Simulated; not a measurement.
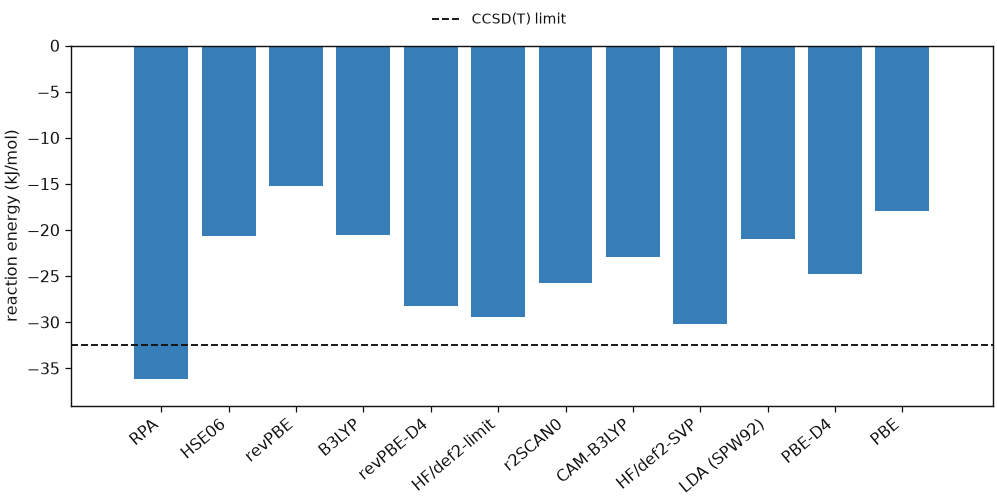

Electronic reaction energy of CH₇GeN (N[CH2][GeH3]) + C₂H₈ClNSi (CCN[SiH2]Cl) → C₂H₁₀ClGeNSi (CC[N]([GeH3])[SiH2]Cl) + CH₅N (CN) (SMILES in brackets) at several levels (functionals in def2-TZVPP unless a basis is named), isolated molecules at PBE0-D4 triple-zeta geometries, minima by their frequencies, no zero-point or thermal terms. The line is frozen-core CCSD(T) at the basis limit (MP2 extrapolated from triple and quadruple zeta, plus CCSD(T) less MP2 in a smaller set). RPA holds a correlation term that converges slowly with the basis, so part of the distance to the limit is basis error. No dispersion term is added to HSE06, revPBE, B3LYP, r2SCAN0, CAM-B3LYP and PBE. The distance of HF/def2-SVP to the limit includes basis error.

Q: What do zero-point energy and temperature add?

A: Zero-point change −0.5 kJ/mol; at 298.15 K and 1 bar the CCSD(T) limit plus thermal terms gives an enthalpy of reaction of −31.7 and a free energy of −31.3 kJ/mol (harmonic PBE0-D4 modes, ideal gas).

Q: Give the values.

A:
```tsv
level	kJ/mol	less CCSD(T) limit
RPA	−36.2	−3.7
HSE06	−20.6	11.8
revPBE	−15.3	17.2
B3LYP	−20.5	12.0
revPBE-D4	−28.2	4.3
HF/def2-limit	−29.4	3.1
r2SCAN0	−25.7	6.7
CAM-B3LYP	−23.0	9.5
HF/def2-SVP	−30.2	2.2
LDA (SPW92)	−21.0	11.5
PBE-D4	−24.8	7.7
PBE	−18.0	14.5
CCSD(T) limit	−32.5	0.0
```

Known limits of this run: no scalar relativity up to krypton; outer-core shells are correlated without core-valence functions, which makes the correlated values less sure; one conformer of each flexible molecule.
